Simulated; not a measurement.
# WO: magnetic order and moments, part 2 of 2

This session on WO sets out to find which magnetic order is lowest.

DFT PBEsol, scalar-relativistic, plane waves, PAW for the base; runs at other levels say so in their headings and inputs. The steps go on from the part before. Steps at another level of theory say so in their titles or inputs.

## 4. Magnetic start with r2SCAN: large parallel starting moments

Input file input.yaml:

```yaml
crystal:
  lattice:
    - [0.0, 2.323468679, 2.323468679]
    - [2.323468679, 0.0, 2.323468679]
    - [2.323468679, 2.323468679, 0.0]
  atoms:
    - { symbol: W, position: [0.0, 0.0, 0.0], spin: 2.5 }
    - { symbol: O, position: [0.25, 0.25, 0.25] }
basis:
  ecutwfc: 500
kpoints:
  mp_grid: { grid: [16, 16, 16] }
hamiltonian:
  xc: r2scan
scf:
  occupations: { method: gaussian, width: 0.1 }
  lower_state_search: "off"
output:
  forces: true
  stress: true
  eigenvalues: true
  populations: true
magnetization:
  spin_polarized: true
```

On the command line:

```bash
$ dft run input.yaml --threads 1 --pin off --max-ram 2560MiB --backend cpu --events-out ev --progress --plain --runs-dir out
```

The log of the run:

```text
Warning: RAYON_NUM_THREADS=1 ignored (pool sized by the plan → 1); use --threads N
Engine: dft, aarch64-unknown-linux-gnu
Pseudopotentials: kind: paw
Pseudopotential: W, paw, valence charge 14, recommended cutoff 500 eV (meta_gga), W.paw
Pseudopotential: O, paw, valence charge 6, recommended cutoff 500 eV (meta_gga), O.paw
Functional definition: r2SCAN
  parameter k0 = 0.174
  parameter k1 = 0.065
  parameter a1 = 4.9479
  exchange = r2scan_x(k0 = k0, k1 = k1, a1 = a1)
  correlation = r2scan_c
Crystal: 2 atoms, lattice volume = 25.087 Å³
Basis set: ecut = 500 eV, 609 PW (Γ), exchange–correlation on 96×96×96 points (64 copies of the dense FFT grid, shifted against one another)
Bands: 16, of which v1, the nominal top of the filled ones, is band 10 counted from 1 (9 counted from 0)
Symmetry: 24 space group operations
Space group: F-43m (ITA 216), of the structure as read, at distance tolerance 2.9e-5 Å
Magnetic group: BNS 216.74 (UNI 1576), of the structure as read, at distance tolerance 2.9e-5 Å
k-points: 145 of 4096 (time reversal used)
Non-local potential: W, projectors of the file, l = 0: 3, l = 1: 2, l = 2: 2, l = 3: 1
Non-local potential: O, projectors of the file, l = 0: 2, l = 1: 2, l = 2: 1
PAW form: soft (Blöchl's): semilocal exchange-correlation on the pseudo side does not see the compensation charge
PAW frozen core: W, regenerated for the run's functional (the file was generated under x = pbe(κ = 0.804, μ = 0.2195149727645171), c = pbe(β = 0.06672455060314922))
PAW frozen core: O, regenerated for the run's functional (the file was generated under x = pbe(κ = 0.804, μ = 0.2195149727645171), c = pbe(β = 0.06672455060314922))
PAW one-centre angular grid: W, 590 points (default); XC on 160 Gauss nodes
PAW one-centre angular grid: O, 302 points (default); XC on 160 Gauss nodes
Initial density: superposition of atomic densities (chi_scale 0.1, normalization cell, long waves kept (reshape's long-wave potential 0.00 eV rms))
Starting moments: Σ|m| = 2.5 μB on 1 of 2 sites
Initial wavefunctions: pseudopotential atomic-orbital guess
Functional: x = r2scan, c = r2scan; τ floored in thin density (d = 2e-4 eV/Å³)
iter 1 solved again at ethr=1.40e-3 eV; its pass at ethr=3.10e-3 eV (dr2=2.79e-1 eV) is discarded
SCF iter   1: F=-10963.447106 eV  HF=-10962.658907 eV  |F-HF|=7.88e-1  |Δ(HF+E_count)|=         —  Δρ=7.44e-2 (↑6.91e-2 ↓7.44e-2)  dr2=2.80e-1  dr2_τ=1.62e-1  dr2_m=1.07e0  M=1.415 μB ∫|m|=1.416 μB  β_m=0.30  ethr=1.40e-3  ⟨swp⟩=1.0  Hψ=34084  notcnv=0
preconditioner: auto → none  [metal: Δε(μ)=0.004 eV  Ē_g=14.806 eV  σ=0.100 eV  W_gap=0.02  n_scr=8 (ndim 8)  ℏωp=25.7 eV  f_vac=0.000  D(μ)=2.08/eV (n_scr^D=26)  sad-step TF]
SCF iter   2: F=-10963.544690 eV  HF=-10963.175219 eV  |F-HF|=3.69e-1  |Δ(HF+E_count)|=   5.16e-1  Δρ=5.35e-2 (↑4.99e-2 ↓5.35e-2)  dr2=1.62e-1  dr2_τ=1.40e-2  dr2_m=5.47e-1  M=1.443 μB ∫|m|=1.444 μB  β_m=0.30  ethr=1.40e-3  ⟨swp⟩=2.5  Hψ=8718  notcnv=0  κ⁻¹=1.0e0(r=1)
SCF iter   3: F=-10963.589571 eV  HF=-10963.426161 eV  |F-HF|=1.63e-1  |Δ(HF+E_count)|=   2.51e-1  Δρ=3.72e-2 (↑3.37e-2 ↓3.72e-2)  dr2=2.70e-2  dr2_τ=7.63e-3  dr2_m=2.79e-1  M=1.450 μB ∫|m|=1.452 μB  β_m=0.30  ethr=8.11e-4  ⟨swp⟩=2.0  Hψ=9822  notcnv=0  defer=129  κ⁻¹=5.6e-3(r=2)
SCF iter   4: F=-10963.585118 eV  HF=-10963.524781 eV  |F-HF|=6.03e-2  |Δ(HF+E_count)|=   9.86e-2  Δρ=2.89e-2 (↑2.89e-2 ↓2.49e-2)  dr2=5.74e-2  dr2_τ=4.80e-3  dr2_m=1.52e-1  M=1.445 μB ∫|m|=1.447 μB  β_m=0.30  ethr=1.35e-4  ⟨swp⟩=2.0  Hψ=10027  notcnv=0  defer=267  κ⁻¹=3.0e-3(r=3)
SCF iter   5: F=-10963.618663 eV  HF=-10963.571367 eV  |F-HF|=4.73e-2  |Δ(HF+E_count)|=   4.66e-2  Δρ=1.98e-2 (↑1.98e-2 ↓1.73e-2)  dr2=9.12e-3  dr2_τ=1.83e-3  dr2_m=7.74e-2  M=1.468 μB ∫|m|=1.470 μB  β_m=0.30  ethr=1.35e-4  ⟨swp⟩=2.7  Hψ=9911  notcnv=0  defer=280  κ⁻¹=2.8e-4(r=4)
SCF iter   6: F=-10963.630002 eV  HF=-10963.598609 eV  |F-HF|=3.14e-2  |Δ(HF+E_count)|=   2.72e-2  Δρ=1.33e-2 (↑1.33e-2 ↓1.28e-2)  dr2=1.17e-4  dr2_τ=9.03e-4  dr2_m=3.92e-2  M=1.499 μB ∫|m|=1.500 μB  β_m=1.00  ethr=4.56e-5  ⟨swp⟩=2.3  Hψ=8755  notcnv=0  defer=280  κ⁻¹=1.8e-5(r=5)
SCF iter   7: F=-10963.643356 eV  HF=-10963.637624 eV  |F-HF|=5.73e-3  |Δ(HF+E_count)|=   3.90e-2  Δρ=4.58e-3 (↑4.58e-3 ↓3.19e-3)  dr2=4.79e-4  dr2_τ=1.85e-4  dr2_m=3.37e-3  M=1.589 μB ∫|m|=1.591 μB  β_m=1.00  ethr=5.86e-7  ⟨swp⟩=3.1  Hψ=12745  notcnv=0  defer=286  κ⁻¹=1.7e-5(r=6)
SCF iter   8: F=-10963.652541 eV  HF=-10963.646875 eV  |F-HF|=5.67e-3  |Δ(HF+E_count)|=   9.25e-3  Δρ=5.32e-3 (↑5.32e-3 ↓3.20e-3)  dr2=1.20e-3  dr2_τ=4.32e-4  dr2_m=3.78e-3  M=1.703 μB ∫|m|=1.705 μB  β_m=1.00  ethr=5.86e-7  ⟨swp⟩=3.5  Hψ=10579  notcnv=0  defer=286  κ⁻¹=1.5e-5(r=7)
SCF iter   9: F=-10963.659763 eV  HF=-10963.655272 eV  |F-HF|=4.49e-3  |Δ(HF+E_count)|=   8.40e-3  Δρ=5.35e-3 (↑5.35e-3 ↓2.65e-3)  dr2=2.18e-3  dr2_τ=3.80e-4  dr2_m=3.12e-3  M=1.804 μB ∫|m|=1.806 μB  β_m=1.00  ethr=5.86e-7  ⟨swp⟩=3.0  Hψ=9985  notcnv=0  defer=289  κ⁻¹=2.6e-6(r=8)
SCF iter  10: F=-10963.663856 eV  HF=-10963.660936 eV  |F-HF|=2.92e-3  |Δ(HF+E_count)|=   5.66e-3  Δρ=4.27e-3 (↑4.27e-3 ↓1.85e-3)  dr2=2.12e-3  dr2_τ=1.66e-4  dr2_m=1.48e-3  M=1.869 μB ∫|m|=1.871 μB  β_m=1.00  ethr=5.86e-7  ⟨swp⟩=2.4  Hψ=9017  notcnv=0  defer=302  κ⁻¹=1.3e-7(r=8)
SCF iter  11: F=-10963.665001 eV  HF=-10963.663671 eV  |F-HF|=1.33e-3  |Δ(HF+E_count)|=   2.73e-3  Δρ=3.71e-3 (↑3.71e-3 ↓1.69e-3)  dr2=2.86e-3  dr2_τ=6.96e-5  dr2_m=5.47e-4  M=1.899 μB ∫|m|=1.902 μB  β_m=1.00  ethr=5.86e-7  ⟨swp⟩=2.0  Hψ=8597  notcnv=0  defer=317  κ⁻¹=3.5e-8(r=8)
SCF iter  12: F=-10963.665498 eV  HF=-10963.664826 eV  |F-HF|=6.72e-4  |Δ(HF+E_count)|=   1.16e-3  Δρ=2.91e-3 (↑2.91e-3 ↓1.63e-3)  dr2=2.25e-3  dr2_τ=3.12e-5  dr2_m=1.87e-4  M=1.912 μB ∫|m|=1.915 μB  β_m=1.20  ethr=5.86e-7  ⟨swp⟩=2.0  Hψ=8396  notcnv=0  defer=319
Mixer restart at iter 12: flushing history
spin-set hold released at iteration 12 (site moments contracting): the magnetisation degrees of freedom join the quasi-Newton model from the next iteration; the mixer history was flushed
SCF iter  13: F=-10963.665987 eV  HF=-10963.665203 eV  |F-HF|=7.83e-4  |Δ(HF+E_count)|=   3.77e-4  Δρ=1.62e-3 (↑1.62e-3 ↓1.45e-3)  dr2=8.58e-4  dr2_τ=1.84e-5  dr2_m=7.71e-6  M=1.921 μB ∫|m|=1.924 μB  β_m=1.20  ethr=5.86e-7  ⟨swp⟩=2.1  Hψ=8300  notcnv=0  defer=320  κ⁻¹=1.0e0(r=1)
SCF iter  14: F=-10963.666128 eV  HF=-10963.665881 eV  |F-HF|=2.47e-4  |Δ(HF+E_count)|=   6.77e-4  Δρ=7.54e-4 (↑6.21e-4 ↓7.54e-4)  dr2=1.33e-4  dr2_τ=3.02e-6  dr2_m=2.90e-6  M=1.924 μB ∫|m|=1.927 μB  β_m=1.20  ethr=5.86e-7  ⟨swp⟩=2.0  Hψ=8072  notcnv=0  defer=321  κ⁻¹=1.1e-1(r=2)
SCF iter  15: F=-10963.666142 eV  HF=-10963.666097 eV  |F-HF|=4.49e-5  |Δ(HF+E_count)|=   2.16e-4  Δρ=3.35e-4 (↑3.16e-4 ↓3.35e-4)  dr2=3.16e-5  dr2_τ=6.13e-7  dr2_m=2.88e-7  M=1.924 μB ∫|m|=1.926 μB  β_m=1.20  ethr=5.86e-7  ⟨swp⟩=2.2  Hψ=7652  notcnv=0  defer=322  κ⁻¹=2.6e-2(r=3)
SCF iter  16: F=-10963.666149 eV  HF=-10963.666147 eV  |F-HF|=1.74e-6  |Δ(HF+E_count)|=   5.04e-5  Δρ=8.08e-5 (↑8.08e-5 ↓6.57e-5)  dr2=1.48e-6  dr2_τ=9.38e-8  dr2_m=1.68e-7  M=1.923 μB ∫|m|=1.926 μB  β_m=1.20  ethr=1.58e-7  ⟨swp⟩=2.4  Hψ=7144  notcnv=0  defer=322  κ⁻¹=2.9e-3(r=4)
SCF iter  17: F=-10963.666149 eV  HF=-10963.666149 eV  |F-HF|=3.02e-7  |Δ(HF+E_count)|=   1.89e-6  Δρ=1.72e-5 (↑1.71e-5 ↓1.72e-5)  dr2=1.20e-7  dr2_τ=5.36e-9  dr2_m=3.99e-9  M=1.924 μB ∫|m|=1.927 μB  β_m=1.20  ethr=7.39e-9  ⟨swp⟩=2.4  Hψ=6332  notcnv=0  defer=322  κ⁻¹=2.3e-4(r=5)
SCF iter  18: F=-10963.666149 eV  HF=-10963.666149 eV  |F-HF|=1.15e-7  |Δ(HF+E_count)|=   2.16e-7  Δρ=8.60e-6 (↑8.41e-6 ↓8.60e-6)  dr2=3.49e-8  dr2_τ=1.11e-9  dr2_m=5.12e-10  M=1.924 μB ∫|m|=1.927 μB  ethr=5.00e-10  ⟨swp⟩=8.8  Hψ=18495  notcnv=0
SCF 1 converged in 18 iterations: F = -10963.666149 eV  dr2 = 3.49e-8
this state was not tested for a lower state beside it, because the mixer in use, unlike msr1, does not test its closes by its own steps (another_mixer; see scf.mixing.algorithm and scf.lower_state_search)
SCF converged after 18 iterations
Magnetization: 1.9239 μB (10.9619 up, 9.0381 down)
Absolute magnetization: 1.9271 μB (∫|ρ↑−ρ↓|, with the PAW one-centre terms)
Spin contamination: 0.0086 ħ² per cell (⟨S²⟩ above its minimum at these occupations)
Per-site moments (μB) at R_I (Å): [(0.8424829433582006, 0.830025446625982), (0.147843749817255, 0.830025446625982)]
Free energy (F): -10963.666149 eV
Harris-Foulkes:  -10963.666149 eV  (|F-HF|=1.15e-7)
Internal energy: -10963.662461 eV  (E = F + TS)
E sigma→0 (E₀):  -10963.664305 eV
Entropy (-TS):   -0.003688 eV (-1.844 meV/atom)
Fermi energy:    17.451785 eV
--- Per-component energies (eV) ---
  E_band       = -150.601315
  E_kinetic    = 632.355986
  E_local      = -1108.256753  (includes V_loc(G=0)·N_el)
  E_nonlocal   = 50.645915
  E_hartree    = 395.600866
  E_xc         = -322.021814
  E_vxc        = -364.527892  (∫ρ·V_xc dr)
  E_paw        = -8754.582947  (= ΣΔE_a)
  E_vpaw       = -171.871573  (= ΣTr[D̂ρ^β])
  E_aug_tail   = 0.001036  (compensation charges beyond the density's cutoff)
  E_vtau       = 19.850537  (kinetic-family band-sum trace: ∫τ·v_τ [+ j·A + Jᵃ·Aᵃ] dr)
  E_ewald      = -1856.784859
  E_core_change = -0.619890  (= ΣΔE_core)
  E_smearing   = -0.003688  (= −TS)
  E_closure    = 0.000000  (closes the sum)
  Σ components = -10963.666149   (vs F -10963.666149, Δ=0.00e0)
--- Forces (eV/Å), atoms counted from 1 ---
  atom   1  W     -0.00000000    -0.00000000    -0.00000000
  atom   2  O      0.00000000    -0.00000000    -0.00000000
  max |Σ_I F_I| component: 2.46e-16 eV/Å
--- Stress (GPa, compression-positive) ---
       15.095154      -0.000000      -0.000000
       -0.000000      15.095154      -0.000000
        0.000000      -0.000000      15.095154
  P = ⅓ Tr σ = 15.0952 GPa (150.952 kbar)
--- Band table (eV; the first three rows and the last of 290) ---
  k-point 0 ↑: bands = ["-59.7290", "-23.4190", "-23.4190", "-23.4190", "-6.4228", "8.1305", "8.1305", "8.1305", "14.1382", "16.0881", "16.0881", "21.3485", "21.3485", "21.3485", "31.1436", "31.1436"]
  k-point 1 ↑: bands = ["-59.7282", "-23.4359", "-23.4211", "-23.4211", "-6.3911", "8.0720", "8.1573", "8.1573", "14.3541", "16.0485", "16.0485", "21.2437", "21.3891", "21.3891", "30.4252", "31.2226"]
  k-point 2 ↑: bands = ["-59.7261", "-23.4837", "-23.4270", "-23.4270", "-6.3023", "7.9435", "8.2318", "8.2318", "14.9349", "15.9592", "15.9592", "20.9622", "21.4690", "21.4690", "29.0018", "31.4615"]
  k-point 144 ↓: bands = ["-58.8922", "-22.6134", "-22.4670", "-22.3862", "-5.1513", "8.8582", "9.1623", "10.2513", "14.7510", "17.2372", "19.9394", "20.5729", "22.1388", "27.6407", "28.5874", "28.7401"]
--- Löwdin populations: 2 sites ---
  site symbol       q [e]    m [muB]
     0      W     13.2167     1.7898
     1      O      6.6068     0.1147
  spilling = 0.008828 (of n_electrons = 20.000000)
```

Run time: 40 s. Hardware: 1 thread of Arm Neoverse V2, shared host; peak memory 0.47 GiB.

This run gives -5481.8322 eV/atom at zero smearing, pressure 15.10 GPa and no gap on the mesh. Site moments in spheres: W +0.84, O +0.15 μB; cell moment 1.92 μB. The log warns that the state wasn't tested for a lower one.

## 5. Which state is lowest with r2SCAN

All runs keep the base geometry. Energies are extrapolated to zero smearing. Site moments are spin moments in atom-centred spheres that scale with the neighbour distance.

| start | ends | energy above the lowest (meV/atom) | site moments (μB) | gap on the mesh (eV) | pressure (GPa) | CPU time |
| --- | --- | --- | --- | --- | --- | --- |
| large parallel starting moments | ferromagnetic | 0.00 | W +0.84, O +0.15 | metal | 15.1 | 40 s |
| no spin | non-magnetic (imposed) | 44.3 | none | metal | 3.4 | 11 s |

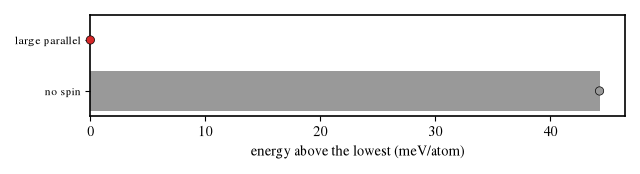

Energy of the state reached from each start; grey ends non-magnetic, red ferromagnetic, blue antiferromagnetic, green ferrimagnetic.

## 6. Start: large parallel starting moments, with HSE06

Changes to input.yaml since step 4:

```diff
@@ -9,9 +9,9 @@
 basis:
-  ecutwfc: 500
+  ecutwfc: 420
 kpoints:
-  mp_grid: { grid: [16, 16, 16] }
+  mp_grid: { grid: [6, 6, 6] }
 hamiltonian:
-  xc: r2scan
+  xc: hse06
 scf:
-  occupations: { method: gaussian, width: 0.1 }
+  occupations: { method: gaussian, width: 0.05 }
   lower_state_search: "off"
```

On the command line:

```bash
$ dft run input.yaml --threads 1 --pin off --max-ram 2560MiB --backend cpu --events-out ev --progress --plain --runs-dir out
```

The log of the run, shortened:

```text
Warning: output.stress: scf.convergence.dr2_threshold = 1e-7 eV (the SCF's general default) is looser than the 2e-10 eV advised for a printed stress (1e-10 eV for each atom of the cell: 2). What an SCF threshold leaves in a stress goes as its square root, and in the free energy as the [...]
Warning: output.stress: scf.exx.energy_threshold = 1e-6 eV is looser than the 2e-8 eV advised for a stress under a hybrid functional (1e-8 eV for each atom of the cell: 2). Every SCF of the exchange loop can meet its threshold on dr2 while the loop round them stops early: no threshold on [...]
Warning: RAYON_NUM_THREADS=1 ignored (pool sized by the plan → 1); use --threads N
[...]
[... 3 set-up lines as earlier in the session ...]
Functional definition: HSE06
[...]
Crystal: 2 atoms, lattice volume = 25.087 Å³
Basis set: ecut = 420 eV, 531 PW (Γ), exchange–correlation on 48×48×48 points (8 copies of the dense FFT grid, shifted against one another)
[...]
hybrid SCF converged: 6 outer / 38 inner (+100 warm-up), last move |dexx| = 1.20e-10 eV, tail = 2.59e-10 eV
Magnetization: 2.0000 μB (11.0000 up, 9.0000 down)
Absolute magnetization: 2.0031 μB (∫|ρ↑−ρ↓|, with the PAW one-centre terms)
Spin contamination: 0.0063 ħ² per cell (⟨S²⟩ above its minimum at these occupations)
Per-site moments (μB) at R_I (Å): [(0.879340574915256, 0.830025446625982), (0.13944607565631487, 0.830025446625982)]
Free energy (F): -10950.604583 eV
Frozen-core exchange: fock
[...]
E sigma→0 (E₀):  -10950.604583 eV
Fermi energy:    17.575819 eV
[...]
--- Forces (eV/Å), atoms counted from 1 ---
  atom   1  W     -0.00000000     0.00000000    -0.00000000
  atom   2  O      0.00000000    -0.00000000    -0.00000000
[...]
--- Stress (GPa, compression-positive) ---
       12.765246      -0.000000       0.000000
        0.000000      12.765246      -0.000000
        0.000000      -0.000000      12.765246
  P = ⅓ Tr σ = 12.7652 GPa (127.652 kbar)
--- Band table (eV; the first three rows and the last of 32) ---
  k-point 0 ↑: bands = ["-61.9957", "-24.9605", "-24.9605", "-24.9605", "-7.7832", "7.1381", "7.1381", "7.1381", "13.6521", "15.3755", "15.3755", "21.8254", "21.8254", "21.8254", "31.3417", "31.3417"]
[...]
--- Löwdin populations: 2 sites ---
  site symbol       q [e]    m [muB]
     0      W     13.1669     1.8720
     1      O      6.6346     0.1036
  spilling = 0.009924 (of n_electrons = 20.000000)
```

Run time: 58 s. Hardware: 1 thread of Arm Neoverse V2, shared host; peak memory 0.83 GiB.

This run gives -5475.3023 eV/atom at zero smearing, pressure 12.77 GPa and a gap of 0.34 eV on the mesh. Site moments in spheres: W +0.88, O +0.14 μB; cell moment 2.00 μB. The log warns that the state wasn't tested for a lower one.

## 7. Outcome

The summary covers parts 1 to 2.

| quantity | value |
| --- | --- |
| large parallel starting moments with U = 7 eV | pressure 20.9 GPa, gap on the mesh 1.10 eV, moments W +0.93 μB |
| lowest state with r2SCAN | ferromagnetic; moments W +0.84, O +0.15 μB; metal |
| large parallel starting moments with HSE06 | pressure 12.8 GPa, gap on the mesh 0.34 eV, moments W +0.88, O +0.14 μB |

**Reading.** Lowest with r2SCAN: the ferromagnetic state (site moments W +0.84, O +0.15 μB); the best non-magnetic state lies 44.3 meV/atom higher. Only these starts were tried, so a lower state is not ruled out. The magnetic state reached may not be the lowest one. Spin-orbit coupling is left out, which matters for the bands of W. Some metallic runs here have no spin polarisation while others do; where cell and settings agree, the difference is what magnetism gains.
